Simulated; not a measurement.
Single-point calculation of Rb2Re

- system: Rb2Re (C2, 6 atoms in the cell)
- method: DFT PBE, scalar-relativistic, plane waves, PAW, spin-polarised

The structure was made by a generator, so it may or may not be a known phase. Figures and captions count atoms from 1; the log counts them from 0 in places.

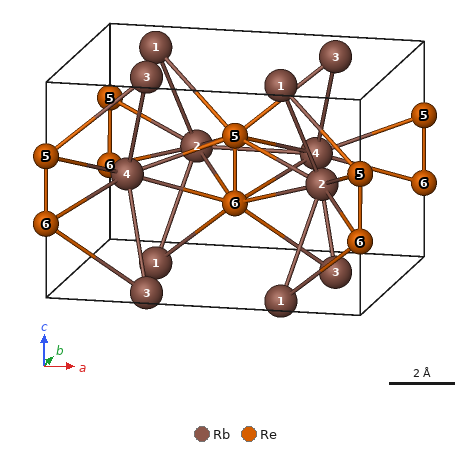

*The input geometry (ball-and-stick view of the cell 2 times as large as that of the calculation, set on its symmetry axes, seen slightly off an axis; atoms are numbered from 1 in the order of the input). An atom can appear more than once, as a periodic image.*

Near neighbours in the periodic cell (some may lie outside the picture): Rb has 2 Rb at 3.84 to 3.86 Å and 2 Re at 3.96 to 3.99 Å; Rb has 3 Rb at 3.78 to 3.86 Å and 4 Re at 3.57 to 3.75 Å; Re has 6 Rb at 3.57 to 3.99 Å and 1 Re at 2.13 Å.

### Input file
```yaml
crystal:
  lattice:
    - [4.9653636146, -4.529977218, 0.0]
    - [4.9653636146, 4.529977218, 0.0]
    - [-0.0727654533, 0.0, 6.7950237507]
  atoms:
    - { symbol: Rb, position: [0.5488315654, 0.8789081103, 0.9981445254] }
    - { symbol: Rb, position: [0.4739384464, 0.1457208379, 0.5013938323] }
    - { symbol: Rb, position: [0.1210918897, 0.4511684346, 0.0018554746] }
    - { symbol: Rb, position: [0.8542791621, 0.5260615536, 0.4986061677] }
    - { symbol: Re, position: [0.0016528944, 0.9988916707, 0.656776249], spin: 1.57 }
    - { symbol: Re, position: [0.0011083293, 0.9983471056, 0.343223751], spin: 1.57 }
basis:
  ecutwfc: 420
kpoints:
  mp_grid: { grid: [4, 4, 4] }
hamiltonian:
  xc: pbe
scf:
  occupations: { method: gaussian, width: 0.1 }
  lower_state_search: "off"
output:
  forces: true
  stress: true
  eigenvalues: true
  populations: true
magnetization:
  spin_polarized: true
```

Machine: 1 thread of AMD EPYC (Zen 5), 16 GiB of memory available, shared host.

Launch command:
```bash
dft run input.yaml --threads 1 --pin off --max-ram 2560MiB --backend cpu --events-out ev --progress --plain --runs-dir out
```

### What the program printed
```
Engine: dft, x86_64-unknown-linux-gnu
Pseudopotentials: kind: paw
Pseudopotential: Rb, paw, valence charge 9, recommended cutoff 420 eV (normal), Rb.paw
Pseudopotential: Re, paw, valence charge 15, recommended cutoff 420 eV (normal), Re.paw
Functional definition: PBE
  parameter kappa = 0.804
  parameter beta = 0.06672455060314922
  exchange = pbe_x(kappa = kappa, mu = beta*pi^2/3)
  correlation = pbe_c(beta = beta)
Crystal: 6 atoms, lattice volume = 305.681 Å³
Basis set: ecut = 420 eV, 5975 PW (Γ), exchange–correlation on 90×90×96 points (8 copies of the dense FFT grid, shifted against one another)
Bands: 42, of which v1, the nominal top of the filled ones, is band 33 counted from 1 (32 counted from 0)
Symmetry: 2 space group operations
Space group: C2 (ITA 5), of the structure as read, at distance tolerance 6.7e-5 Å
Magnetic group: BNS 5.13 (UNI 20), of the structure as read, at distance tolerance 6.7e-5 Å
k-points: 24 of 64 (time reversal used)
Non-local potential: Rb, projectors of the file, l = 0: 3, l = 1: 2, l = 2: 2
Non-local potential: Re, projectors of the file, l = 0: 3, l = 1: 2, l = 2: 2, l = 3: 1
PAW form: soft (Blöchl's): semilocal exchange-correlation on the pseudo side does not see the compensation charge
PAW one-centre angular grid: Rb, 110 points (default); XC on 64 Gauss nodes
PAW one-centre angular grid: Re, 590 points (default); XC on 64 Gauss nodes
Initial density: superposition of atomic densities (chi_scale 0.1, normalization cell, long waves kept (reshape's long-wave potential 0.01 eV rms))
Starting moments: Σ|m| = 3.14 μB on 2 of 6 sites
Initial wavefunctions: pseudopotential atomic-orbital guess
Functional: x = pbe(κ = 0.804, μ = 0.2195149727645171), c = pbe(β = 0.06672455060314922)
SCF iter   1: F=—  HF=-34798.102037 eV  |F-HF|=—  |Δ(HF+E_count)|=         —  Δρ=2.78e-2 (↑2.78e-2 ↓1.90e-2)  dr2=3.67e0  dr2_m=1.04e0  M=2.007 μB ∫|m|=2.032 μB  β_m=0.30  ethr=3.10e-3  ⟨swp⟩=7.8  Hψ=8481  notcnv=0
preconditioner: auto → Kerker (q_TF=auto, 2.113 Å⁻¹)  [metal: Δε(μ)=0.017 eV  Ē_g=9.613 eV  σ=0.100 eV  W_gap=0.10  n_scr=52 (ndim 8)  ℏωp=13.8 eV  f_vac=0.003  D(μ)=8.08/eV (n_scr^D=56)]
spin=Collinear: Kerker preconditioning applied to the charge; magnetization (m = ρ↑ − ρ↓) channel mixes plain (no charge-response kernel on spin).
SCF iter   2: F=—  HF=-34797.722995 eV  |F-HF|=—  |Δ(HF+E_count)|=   3.79e-1  Δρ=1.85e-2 (↑1.85e-2 ↓1.40e-2)  dr2=1.99e0  dr2_m=4.91e-1  M=2.145 μB ∫|m|=2.188 μB  β_m=0.30  ethr=3.10e-3  ⟨swp⟩=1.9  Hψ=2575  notcnv=0  defer=14
SCF iter   3: F=—  HF=-34797.312970 eV  |F-HF|=—  |Δ(HF+E_count)|=   4.10e-1  Δρ=9.82e-3 (↑9.05e-3 ↓9.82e-3)  dr2=2.29e-1  dr2_m=2.35e-1  M=2.158 μB ∫|m|=2.235 μB  β_m=0.30  ethr=3.01e-3  ⟨swp⟩=2.2  Hψ=2657  notcnv=0  defer=14
SCF iter   4: F=—  HF=-34797.330704 eV  |F-HF|=—  |Δ(HF+E_count)|=   1.77e-2  Δρ=6.90e-3 (↑6.64e-3 ↓6.90e-3)  dr2=5.90e-2  dr2_m=1.24e-1  M=2.107 μB ∫|m|=2.201 μB  β_m=0.30  ethr=3.48e-4  ⟨swp⟩=1.8  Hψ=2450  notcnv=0  defer=113
SCF iter   5: F=—  HF=-34797.353755 eV  |F-HF|=—  |Δ(HF+E_count)|=   2.31e-2  Δρ=5.16e-3 (↑5.16e-3 ↓4.95e-3)  dr2=2.96e-2  dr2_m=6.73e-2  M=2.052 μB ∫|m|=2.165 μB  β_m=0.30  ethr=8.94e-5  ⟨swp⟩=2.0  Hψ=2373  notcnv=0  defer=113
SCF iter   6: F=—  HF=-34797.363827 eV  |F-HF|=—  |Δ(HF+E_count)|=   1.01e-2  Δρ=3.48e-3 (↑3.40e-3 ↓3.48e-3)  dr2=1.25e-2  dr2_m=3.21e-2  M=2.092 μB ∫|m|=2.218 μB  β_m=1.00  ethr=4.49e-5  ⟨swp⟩=2.0  Hψ=2869  notcnv=0  defer=113
SCF iter   7: F=—  HF=-34797.377901 eV  |F-HF|=—  |Δ(HF+E_count)|=   1.41e-2  Δρ=5.96e-4 (↑5.96e-4 ↓4.41e-4)  dr2=4.74e-3  dr2_m=2.62e-4  M=2.091 μB ∫|m|=2.255 μB  β_m=0.30  ethr=1.89e-5  ⟨swp⟩=2.0  Hψ=3426  notcnv=0  defer=113
SCF iter   8: F=—  HF=-34797.379483 eV  |F-HF|=—  |Δ(HF+E_count)|=   1.58e-3  Δρ=7.61e-4 (↑7.61e-4 ↓3.79e-4)  dr2=6.90e-3  dr2_m=2.87e-4  M=2.059 μB ∫|m|=2.227 μB  β_m=0.30  ethr=7.18e-6  ⟨swp⟩=2.0  Hψ=2660  notcnv=0  defer=115
Mixer restart at iter 8: flushing history
spin-set hold released at iteration 8 (site moments contracting): the magnetisation degrees of freedom join the quasi-Newton model from the next iteration; the mixer history was flushed
SCF iter   9: F=—  HF=-34797.379071 eV  |F-HF|=—  |Δ(HF+E_count)|=   4.12e-4  Δρ=2.74e-4 (↑2.74e-4 ↓2.48e-4)  dr2=1.10e-3  dr2_m=8.49e-5  M=2.072 μB ∫|m|=2.243 μB  β_m=0.47  ethr=7.18e-6  ⟨swp⟩=1.9  Hψ=2168  notcnv=0  defer=115
SCF iter  10: F=—  HF=-34797.379378 eV  |F-HF|=—  |Δ(HF+E_count)|=   3.07e-4  Δρ=1.18e-4 (↑1.11e-4 ↓1.18e-4)  dr2=2.50e-4  dr2_m=2.49e-5  M=2.079 μB ∫|m|=2.256 μB  β_m=0.65  ethr=1.66e-6  ⟨swp⟩=2.0  Hψ=2342  notcnv=0  defer=115
SCF iter  11: F=—  HF=-34797.379535 eV  |F-HF|=—  |Δ(HF+E_count)|=   1.57e-4  Δρ=5.61e-5 (↑5.61e-5 ↓4.22e-5)  dr2=9.71e-5  dr2_m=3.13e-6  M=2.080 μB ∫|m|=2.265 μB  β_m=0.83  ethr=3.79e-7  ⟨swp⟩=2.0  Hψ=2362  notcnv=0  defer=116
SCF iter  12: F=—  HF=-34797.379264 eV  |F-HF|=—  |Δ(HF+E_count)|=   2.71e-4  Δρ=1.79e-5 (↑1.77e-5 ↓1.79e-5)  dr2=9.14e-6  dr2_m=3.72e-7  M=2.081 μB ∫|m|=2.271 μB  β_m=0.91  ethr=1.47e-7  ⟨swp⟩=2.5  Hψ=2966  notcnv=0  defer=122
SCF iter  13: F=—  HF=-34797.379265 eV  |F-HF|=—  |Δ(HF+E_count)|=   1.01e-6  Δρ=1.31e-5 (↑1.31e-5 ↓9.61e-6)  dr2=1.74e-6  dr2_m=2.56e-7  M=2.080 μB ∫|m|=2.271 μB  β_m=0.96  ethr=1.38e-8  ⟨swp⟩=2.0  Hψ=2244  notcnv=0  defer=122
SCF iter  14: F=—  HF=-34797.379266 eV  |F-HF|=—  |Δ(HF+E_count)|=   1.21e-6  Δρ=3.43e-6 (↑3.43e-6 ↓2.35e-6)  dr2=1.64e-7  dr2_m=1.06e-8  M=2.080 μB ∫|m|=2.270 μB  β_m=0.98  ethr=2.63e-9  ⟨swp⟩=2.0  Hψ=2649  notcnv=0  defer=122
iter 15 did not close the SCF: its close was put off for a magnetic moment that had not settled (scf_convergence_deferred on its scf_iter line)
SCF iter  15: F=-34797.379266 eV  HF=-34797.379266 eV  |F-HF|=9.46e-10  |Δ(HF+E_count)|=   6.97e-8  Δρ=1.62e-6 (↑1.62e-6 ↓8.81e-7)  dr2=2.65e-8  dr2_m=2.59e-9  M=2.080 μB ∫|m|=2.269 μB  β_m=0.99  ethr=1.52e-10  ⟨swp⟩=13.3  Hψ=9147  notcnv=0
SCF iter  16: F=-34797.379266 eV  HF=-34797.379266 eV  |F-HF|=6.40e-10  |Δ(HF+E_count)|=   1.20e-8  Δρ=4.42e-7 (↑4.42e-7 ↓3.13e-7)  dr2=3.63e-9  dr2_m=1.91e-10  M=2.080 μB ∫|m|=2.269 μB  ethr=4.01e-11  ⟨swp⟩=2.0  Hψ=5603  notcnv=0
SCF 1 converged in 16 iterations: F = -34797.379266 eV  dr2 = 3.63e-9
  greatest PAW one-centre occupation: 1.000 electrons in one spin orbital (limit 2), on the Re atom at site 5 (counted from 0), in its partial waves of l = 0
```

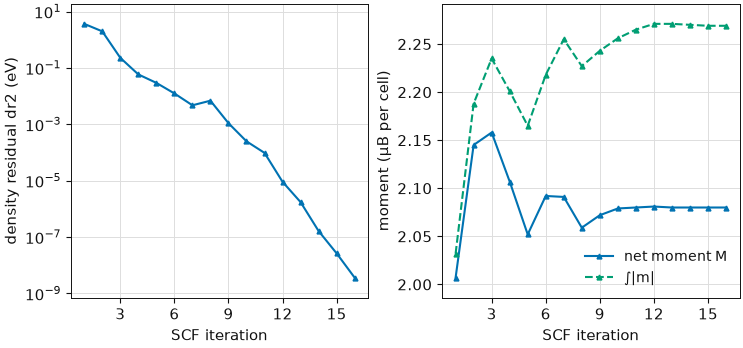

*Convergence of the self-consistent field: density residual dr2 and magnetic moment against the SCF iteration.*

The residual falls almost steadily, with no more than small rises. The net moment goes from 2.0 to 2.1 μB per cell.

```
SCF converged after 16 iterations
Magnetization: 2.0803 μB (34.0401 up, 31.9599 down)
Absolute magnetization: 2.2694 μB (∫|ρ↑−ρ↓|, with the PAW one-centre terms)
Spin contamination: 0.0441 ħ² per cell (⟨S²⟩ above its minimum at these occupations)
Per-site moments (μB) at R_I (Å): [(0.007659589594979671, 1.585198076386623), (0.007972378226222486, 1.4724295464500279), (0.007659589594979495, 1.585198076386623), (0.007972378226222604, 1.472429546450028), (0.5264533829363718, 0.8789004611296319), (0.5264533829363722, 0.8789004611296319)]
Free energy (F): -34797.379266 eV
Harris-Foulkes:  -34797.379266 eV  (|F-HF|=6.40e-10)
Internal energy: -34797.358458 eV  (E = F + TS)
E sigma→0 (E₀):  -34797.368862 eV
Entropy (-TS):   -0.020809 eV (-3.468 meV/atom)
Fermi energy:    4.811324 eV
--- Per-component energies (eV) ---
  E_band       = -1058.371820
  E_kinetic    = 1839.503653
  E_local      = -7416.443259  (includes V_loc(G=0)·N_el)
  E_nonlocal   = 806.226419
  E_hartree    = 2645.980836
  E_xc         = -1318.376313
  E_vxc        = -1140.265019  (∫ρ·V_xc dr)
  E_paw        = -27793.980256  (= ΣΔE_a)
  E_vpaw       = -439.355815  (= ΣTr[D̂ρ^β])
  E_aug_tail   = -0.000159  (compensation charges beyond the density's cutoff)
  E_ewald      = -3560.269379
  E_smearing   = -0.020809  (= −TS)
  E_closure    = -0.000000  (closes the sum)
  Σ components = -34797.379266   (vs F -34797.379266, Δ=0.00e0)
--- Forces (eV/Å), atoms counted from 1 ---
  atom   1  Rb     0.00307968     0.00389480     0.00317090
  atom   2  Rb    -0.00964652    -0.00341233    -0.00290208
  atom   3  Rb    -0.00307968     0.00389480    -0.00317090
  atom   4  Rb     0.00964652    -0.00341233     0.00290208
  atom   5  Re     0.00083951    -0.00048247     0.09076454
  atom   6  Re    -0.00083951    -0.00048247    -0.09076454
  max |Σ_I F_I| component: 1.48e-8 eV/Å
--- Stress (GPa, compression-positive) ---
       -0.083119      -0.000000      -0.004264
       -0.000000      -0.077285       0.000000
       -0.004264       0.000000       0.455894
  P = ⅓ Tr σ = 0.0985 GPa (0.985 kbar)
--- Band table (eV; the first three rows and the last of 48) ---
  k-point 0 ↑: bands = ["-75.1282", "-74.7617", "-38.5542", "-37.0037", "-36.9912", "-36.6427", "-36.6292", "-35.9247", "-23.7232", "-23.7110", "-23.3399", "-23.3106", "-8.0100", "-7.9159", "-7.8983", "-7.8819", "-7.7584", "-7.7229", "-7.6303", "-7.4938", "-7.4387", "-7.4250", "-7.3711", "-7.2459", "0.6165", "1.5869", "1.6568", "1.6840", "3.1738", "3.3364", "3.9822", "4.4660", "4.6878", "4.6886", "5.4060", "5.5523", "5.5562", "5.7235", "5.8515", "7.2519", "7.3343", "7.3893"]
  k-point 1 ↑: bands = ["-75.1282", "-74.7617", "-38.5540", "-37.0037", "-36.9912", "-36.6428", "-36.6293", "-35.9249", "-23.7225", "-23.7106", "-23.3406", "-23.3110", "-7.9718", "-7.9468", "-7.8904", "-7.8834", "-7.7555", "-7.7214", "-7.6268", "-7.4845", "-7.4749", "-7.4206", "-7.3713", "-7.2485", "0.8450", "1.6343", "1.6770", "1.7140", "3.1997", "3.2704", "3.3451", "4.6145", "4.6330", "4.9178", "5.2481", "5.2568", "5.5582", "5.7896", "5.9342", "6.6878", "7.3658", "7.4804"]
  k-point 2 ↑: bands = ["-75.1282", "-74.7617", "-38.5539", "-37.0037", "-36.9911", "-36.6428", "-36.6293", "-35.9252", "-23.7218", "-23.7103", "-23.3414", "-23.3114", "-7.9535", "-7.9135", "-7.9104", "-7.8989", "-7.7524", "-7.7193", "-7.6119", "-7.5418", "-7.4465", "-7.4281", "-7.3722", "-7.2512", "1.1812", "1.6799", "1.6978", "1.7492", "2.6585", "3.2274", "3.3462", "4.5433", "4.5765", "5.0737", "5.1266", "5.4222", "5.4496", "5.6552", "5.9778", "6.3171", "7.5070", "7.7673"]
  k-point 23 ↓: bands = ["-74.7596", "-74.3868", "-38.3735", "-36.3666", "-36.3589", "-35.9968", "-35.9874", "-35.7253", "-23.7143", "-23.7127", "-23.3344", "-23.3121", "-7.9894", "-7.9402", "-7.8825", "-7.8328", "-7.8174", "-7.6856", "-7.6158", "-7.4796", "-7.4757", "-7.4476", "-7.3940", "-7.2259", "1.4410", "1.9120", "1.9569", "2.6304", "3.4655", "3.7991", "4.0097", "4.7254", "4.8335", "5.2205", "5.3720", "5.4882", "5.5130", "5.8321", "6.0225", "6.1439", "7.1859", "7.6442"]
--- Löwdin populations: 6 sites ---
  site symbol       q [e]    m [muB]
     0     Rb      8.7637     0.0029
     1     Rb      8.5265    -0.0074
     2     Rb      8.7637     0.0029
     3     Rb      8.5265    -0.0074
     4     Re     15.4498     1.0132
     5     Re     15.4498     1.0132
  spilling = 0.007880 (of n_electrons = 66.000000)
```

### File populations.tsv
```
# site	symbol	l	j	q_up	q_dn
# orbitals = lowdin
# n_electrons = 66.000000
# spilling = 0.007880
0	Rb	0_4S	-	0.988471	0.988541
0	Rb	0_5S	-	0.403593	0.400696
0	Rb	1_4P	-	2.991227	2.991141
1	Rb	0_4S	-	0.986792	0.986789
1	Rb	0_5S	-	0.281082	0.289389
1	Rb	1_4P	-	2.991702	2.990773
2	Rb	0_4S	-	0.988471	0.988541
2	Rb	0_5S	-	0.403593	0.400696
2	Rb	1_4P	-	2.991227	2.991141
3	Rb	0_4S	-	0.986792	0.986789
3	Rb	0_5S	-	0.281082	0.289389
3	Rb	1_4P	-	2.991702	2.990773
4	Re	0_5S	-	0.987180	0.987638
4	Re	0_6S	-	0.765848	0.751380
4	Re	1_5P	-	2.987321	2.987678
4	Re	2_5D	-	3.491112	2.491595
5	Re	0_5S	-	0.987180	0.987638
5	Re	0_6S	-	0.765848	0.751380
5	Re	1_5P	-	2.987321	2.987678
5	Re	2_5D	-	3.491112	2.491595
```

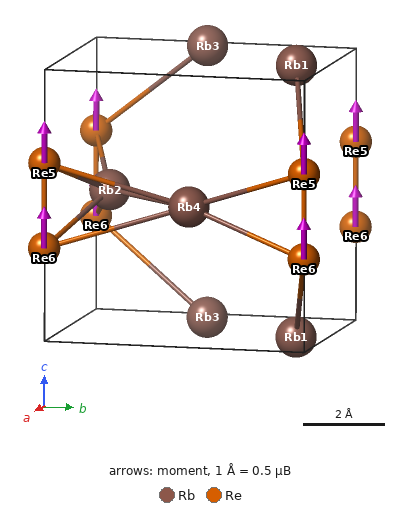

*Magnetic moments of the sites as pink arrows (ball-and-stick view of the cell of the calculation, seen slightly off an axis; atoms are numbered from 1 in the order of the input); small moments hardly show. The run is collinear, so the axis drawn is arbitrary.*

Site moments: Re5, Re6 (0.53 μB). They are counted near the atoms and needn't add up to the moment of the cell.

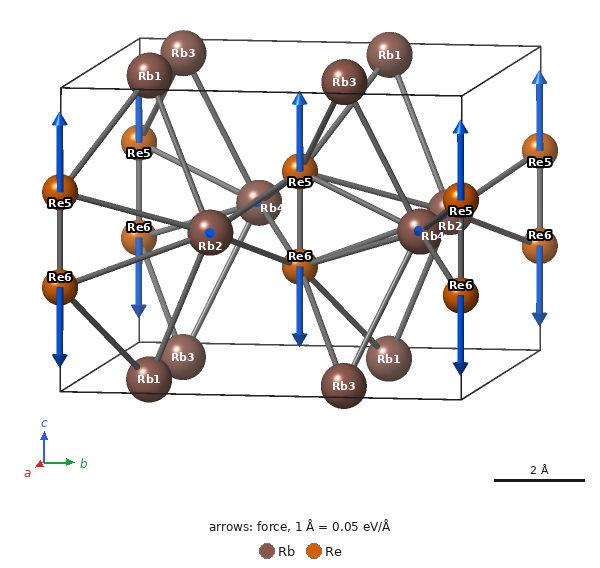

*Forces on the atoms as blue arrows (ball-and-stick view of the cell 2 times as large as that of the calculation, set on its symmetry axes, seen slightly off an axis; atoms are numbered from 1 in the order of the input); the smallest are left out.*

The largest act on Re5, Re6 (0.09 eV/Å). The geometry is not a stationary point of this energy.

### Results in brief

```json
{"quantity": "outcome", "value": "converged"}
{"quantity": "space group (tolerance 0.01 Å)", "value": "C2 (5)"}
{"quantity": "electrons treated", "value": "66"}
{"quantity": "free energy", "value": "−34797.3793 eV"}
{"quantity": "Fermi energy", "value": "4.811 eV"}
{"quantity": "gap on the k-point mesh", "value": "none (metallic)"}
{"quantity": "net moment of the cell", "value": "2.08 μB"}
{"quantity": "integrated absolute moment", "value": "2.27 μB"}
{"quantity": "pressure", "value": "0.10 GPa"}
{"quantity": "largest force (length of the vector)", "value": "0.091 eV/Å"}
{"quantity": "wall time", "value": "22 s"}
{"quantity": "peak memory", "value": "0.77 GiB"}
```

Spin–orbit coupling is left out, which matters for Re.
